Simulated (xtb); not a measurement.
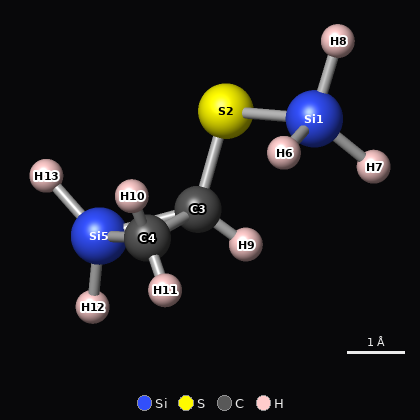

Figure 1. The structure as given in the input (ball-and-stick view, seen at a tilt; atoms are numbered from 1 in the order of the input). Bond lengths as drawn: C–C 1.53 Å, C–H 1.08 Å, C–S 1.81 Å, C–Si 1.88 to 1.89 Å, H–Si 1.45 to 1.46 Å and S–Si 2.14 Å.

# C$_{2}$H$_{8}$SSi$_{2}$: energy and gradient calculation

C$_{2}$H$_{8}$SSi$_{2}$, multiplicity 3, SMILES [SiH3]SC1C[SiH2]1, computed with GFN2-xTB (xtb 6.7.1).

The geometry is that of the parent species in another charge or spin state. The geometry comes from this level: GFN2-xTB.

## The input (input.xyz)
```
13
start
Si    -2.30259     0.58219    -0.70060
S     -0.59317     1.45270     0.23988
C      0.30079    -0.05611     0.68096
C      1.09106    -0.74723    -0.43119
Si     2.17587    -0.01375     0.92459
H     -1.84649    -0.28413    -1.78251
H     -3.01497    -0.20272     0.30314
H     -3.05712     1.72692    -1.17611
H     -0.32080    -0.69590     1.29547
H      1.05817    -0.25328    -1.39320
H      0.93278    -1.81372    -0.52648
H      2.70886    -0.91998     1.92453
H      2.86761     1.22501     0.64151
```

Run as:
```bash
xtb input.xyz --json --grad -c 0 -u 2 --gfn 2 > xtb.out
```

## The program's output
```
* xtb version 6.7.1
   ID    Z sym.   atoms
    1   14 Si     1, 5
    2   16 S      2
    3    6 C      3, 4
    4    1 H      6-13

           -------------------------------------------------
          |                Calculation Setup                |
           -------------------------------------------------

          program call               : xtb input.xyz --json --grad -c 0 -u 2 --gfn 2
          coordinate file            : input.xyz
          omp threads                :                     1

           -------------------------------------------------
          |                 G F N 2 - x T B                 |
           -------------------------------------------------

      * Hamiltonian:
        H0-scaling (s, p, d)           1.850000    2.230000    2.230000
        zeta-weighting                 0.500000
      * Dispersion:
        s8                             2.700000
        a1                             0.520000
        a2                             5.000000
        s9                             5.000000
      * Repulsion:
        kExp                           1.500000    1.000000
        rExp                           1.000000
      * Coulomb:
        alpha                          2.000000
        third order                    shell-resolved
        anisotropic                    true
        a3                             3.000000
        a5                             4.000000
        cn-shift                       1.200000
        cn-exp                         4.000000
        max-rad                        5.000000

          ...................................................
          :                      SETUP                      :
          :.................................................:
          :  # basis functions                  46          :
          :  # atomic orbitals                  43          :
          :  # shells                           21          :
          :  # electrons                        30          :
          :  max. iterations                   250          :
          :  Hamiltonian                  GFN2-xTB          :
          :  restarted?                      false          :
          :  GBSA solvation                  false          :
          :  PC potential                    false          :
          :  electronic temp.          300.0000000     K    :
          :  accuracy                    1.0000000          :
          :  -> integral cutoff          0.2500000E+02      :
          :  -> integral neglect         0.1000000E-07      :
          :  -> SCF convergence          0.1000000E-05 Eh   :
          :  -> wf. convergence          0.1000000E-03 e    :
          :  Broyden damping             0.4000000          :
          :  net charge                          0          :
          :  unpaired electrons                  2          :
          ...................................................

 iter      E             dE          RMSdq      gap      omega  full diag
   1    -14.8558419 -0.148558E+02  0.794E+00    0.55       0.0  T
   2    -14.8337196  0.221223E-01  0.601E+00    0.80       1.0  T
   3    -14.7901834  0.435362E-01  0.600E+00    0.22       1.0  T
   4    -15.0237801 -0.233597E+00  0.437E+00    0.64       1.0  T
   5    -15.0340404 -0.102602E-01  0.321E+00    0.54       1.0  T
   6    -15.0491006 -0.150602E-01  0.208E+00    0.55       1.0  T
   7    -15.0504014 -0.130084E-02  0.133E+00    0.55       1.0  T
   8    -15.0538188 -0.341744E-02  0.473E-01    0.51       1.0  T
   9    -15.0542043 -0.385489E-03  0.179E-01    0.48       1.0  T
  10    -15.0542955 -0.911584E-04  0.147E-01    0.50       1.0  T
  11    -15.0543730 -0.775291E-04  0.904E-02    0.48       1.0  T
  12    -15.0544098 -0.367611E-04  0.682E-02    0.49       1.0  T
  13    -15.0544058  0.392746E-05  0.586E-02    0.49       1.0  T
  14    -15.0544120 -0.611517E-05  0.421E-02    0.49       1.0  T
  15    -15.0544191 -0.713920E-05  0.159E-02    0.49       1.7  T
  16    -15.0544191  0.757942E-08  0.760E-03    0.49       3.6  T
  17    -15.0544192 -0.100863E-06  0.546E-03    0.49       5.1  T
  18    -15.0544192 -0.333232E-07  0.362E-03    0.49       7.7  T
  19    -15.0544193 -0.320720E-07  0.147E-03    0.49      18.8  T
  20    -15.0544193 -0.477118E-08  0.378E-04    0.49      73.4  T
  21    -15.0544193 -0.271195E-09  0.236E-04    0.49     117.6  T

   *** convergence criteria satisfied after 21 iterations ***

         #    Occupation            Energy/Eh            Energy/eV
      -------------------------------------------------------------
         1        2.0000           -0.7394149             -20.1205
       ...           ...                  ...                  ...
        10        2.0000           -0.4418947             -12.0246
        11        2.0000           -0.4371074             -11.8943
        12        2.0000           -0.4352108             -11.8427
        13        2.0000           -0.4054958             -11.0341
        14        1.9184           -0.3670631              -9.9883
        15        1.0816           -0.3624639              -9.8631
        16        0.9999           -0.2204541              -5.9989 (HOMO)
        17        0.0001           -0.2023152              -5.5053 (LUMO)
        18                         -0.1876722              -5.1068
        19                         -0.1829437              -4.9782
        20                         -0.1754229              -4.7735
        21                         -0.1664787              -4.5301
       ...                                ...                  ...
        43                          0.7255422              19.7430
      -------------------------------------------------------------
                  HL-Gap            0.0181388 Eh            0.4936 eV
             Fermi-level           -0.2880741 Eh           -7.8389 eV

 transition dipole moment (au) for excitation:          15          16
     X       Y       Z
  -1.2140   0.1102  -0.4690  total (au/Debye):    1.306   3.320
 dE (eV)             :    3.864
 oscillator strength :  0.22839E+00

 SCC (total)                   0 d,  0 h,  0 min,  0.022 sec
 SCC setup                      ...        0 min,  0.000 sec (  0.463%)
 Dispersion                     ...        0 min,  0.000 sec (  0.327%)
 classical contributions        ...        0 min,  0.000 sec (  0.100%)
 integral evaluation            ...        0 min,  0.002 sec (  9.841%)
 iterations                     ...        0 min,  0.012 sec ( 55.162%)
 molecular gradient             ...        0 min,  0.004 sec ( 19.606%)
 printout                       ...        0 min,  0.003 sec ( 14.433%)

         :::::::::::::::::::::::::::::::::::::::::::::::::::::
         ::                     SUMMARY                     ::
         :::::::::::::::::::::::::::::::::::::::::::::::::::::
         :: total energy             -14.894923351110 Eh    ::
         :: gradient norm              0.101322972437 Eh/a0 ::
         :: HOMO-LUMO gap              0.493582684508 eV    ::
         ::.................................................::
         :: SCC energy               -15.054411941965 Eh    ::
         :: -> isotropic ES            0.027381594488 Eh    ::
         :: -> anisotropic ES         -0.000213646960 Eh    ::
         :: -> anisotropic XC          0.004883702475 Eh    ::
         :: -> dispersion             -0.010197313917 Eh    ::
         :: repulsion energy           0.159488590855 Eh    ::
         :: add. restraining           0.000000000000 Eh    ::
         :: total charge              -0.000000000015 e     ::
         :::::::::::::::::::::::::::::::::::::::::::::::::::::

           -------------------------------------------------
          |                Property Printout                |
           -------------------------------------------------

    * Orbital Energies and Occupations

         #    Occupation            Energy/Eh            Energy/eV
      -------------------------------------------------------------
         1        2.0000           -0.7394149             -20.1205
       ...           ...                  ...                  ...
         4        2.0000           -0.5873960             -15.9839
         5        2.0000           -0.5652898             -15.3823
         6        2.0000           -0.5113254             -13.9139
         7        2.0000           -0.4877787             -13.2731
         8        2.0000           -0.4566623             -12.4264
         9        2.0000           -0.4461544             -12.1405
        10        2.0000           -0.4418947             -12.0246
        11        2.0000           -0.4371074             -11.8943
        12        2.0000           -0.4352108             -11.8427
        13        2.0000           -0.4054958             -11.0341
        14        1.9184           -0.3670631              -9.9883
        15        1.0816           -0.3624639              -9.8631
        16        0.9999           -0.2204541              -5.9989 (HOMO)
        17        0.0001           -0.2023152              -5.5053 (LUMO)
        18                         -0.1876722              -5.1068
        19                         -0.1829437              -4.9782
        20                         -0.1754229              -4.7735
        21                         -0.1664787              -4.5301
        22                         -0.1301155              -3.5406
        23                         -0.1199727              -3.2646
        24                         -0.0904448              -2.4611
        25                         -0.0732450              -1.9931
        26                         -0.0587439              -1.5985
        27                         -0.0409311              -1.1138
       ...                                ...                  ...
        43                          0.7255422              19.7430
      -------------------------------------------------------------
                  HL-Gap            0.0181388 Eh            0.4936 eV
             Fermi-level           -0.2880741 Eh           -7.8389 eV

     #   Z          covCN         q      C6AA      α(0)
     1  14 Si       3.638     0.465    98.485    19.033
     2  16 S        1.893    -0.370   157.293    21.109
     3   6 C        3.748    -0.039    21.328     6.587
     4   6 C        3.716    -0.124    23.007     6.853
     5  14 Si       3.630     0.373   100.903    19.271
     6   1 H        0.919    -0.094     5.355     3.619
     7   1 H        0.919    -0.092     5.288     3.596
     8   1 H        0.921    -0.085     5.063     3.519
     9   1 H        0.925     0.016     2.801     2.617
    10   1 H        0.925     0.032     2.553     2.499
    11   1 H        0.925     0.024     2.670     2.555
    12   1 H        0.921    -0.063     4.431     3.292
    13   1 H        0.922    -0.045     3.967     3.115

 Mol. C6AA /au·bohr⁶  :       3298.628189
 Mol. C8AA /au·bohr⁸  :     129726.922199
 Mol. α(0) /au        :         97.665047

Wiberg/Mayer (AO) data.
largest (>0.10) Wiberg bond orders for each atom

 ---------------------------------------------------------------------------
     #   Z sym  total        # sym  WBO       # sym  WBO       # sym  WBO
 ---------------------------------------------------------------------------
     1  14 Si   3.776 --     2 S    0.893     7 H    0.887     6 H    0.883
                             8 H    0.880     5 Si   0.140
     2  16 S    2.191 --     3 C    1.001     1 Si   0.893     5 Si   0.119
     3   6 C    3.777 --     4 C    1.147     2 S    1.001     9 H    0.975
                             5 Si   0.521
     4   6 C    3.878 --     3 C    1.147    10 H    0.985    11 H    0.981
                             5 Si   0.585
     5  14 Si   3.117 --    13 H    0.877    12 H    0.873     4 C    0.585
                             3 C    0.521     1 Si   0.140     2 S    0.119
     6   1 H    0.989 --     1 Si   0.883
     7   1 H    0.990 --     1 Si   0.887
     8   1 H    0.983 --     1 Si   0.880
     9   1 H    0.995 --     3 C    0.975
    10   1 H    0.998 --     4 C    0.985
    11   1 H    0.997 --     4 C    0.981
    12   1 H    0.995 --     5 Si   0.873
    13   1 H    0.997 --     5 Si   0.877
 ---------------------------------------------------------------------------

Topologies differ in total number of bonds
Writing topology from bond orders to xtbtopo.mol

molecular dipole:
                 x           y           z       tot (Debye)
 q only:        0.521      -0.638       0.017
   full:       -0.504      -0.988      -0.388       2.987
molecular quadrupole (traceless):
                xx          xy          yy          xz          yz          zz
 q only:        6.333       0.440      -5.557       3.195      -0.718      -0.777
  q+dip:       -1.143       0.284      -1.653      -1.781      -2.768       2.796
   full:        0.982       0.569      -2.903       0.359      -2.046       1.921

           -------------------------------------------------
          | TOTAL ENERGY              -14.894923351110 Eh   |
          | GRADIENT NORM               0.101322972437 Eh/α |
          | HOMO-LUMO GAP               0.493582684508 eV   |
           -------------------------------------------------

------------------------------------------------------------------------
------------------------------------------------------------------------
 total:
 *  cpu-time:     0 d,  0 h,  0 min,  0.034 sec
 * ratio c/w:     0.999 speedup
 SCF:
 *  cpu-time:     0 d,  0 h,  0 min,  0.022 sec
 * ratio c/w:     1.000 speedup
```

## Standard error
```
normal termination of xtb
```

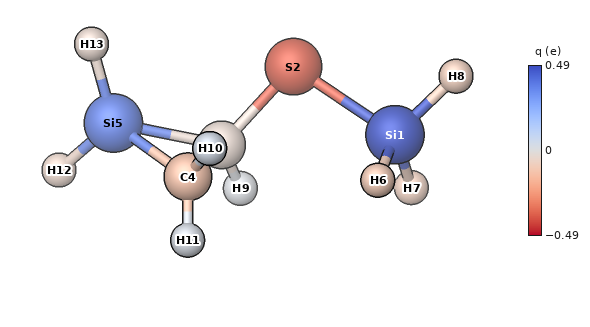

Figure 2. Mulliken charges, as the colour of each atom (ball-and-stick view, seen at a tilt; atoms are numbered from 1 in the order of the input). By element: Si +0.37 to +0.47, S −0.37, C −0.12 to −0.04 and H −0.09 to +0.03 e.

## Summary

- outcome: converged
- electrons treated: 30
- total energy: −14.894923 hartree
- dispersion energy: −0.010197 hartree
- basis functions: 46
- largest force: 3.998 eV/Å
- dipole moment: 2.99 D
- hardware: 1 thread of Intel Xeon @ 2.50GHz (Skylake/Cascade Lake), 192 GiB of memory available, shared host
- peak memory: 0.071 GiB
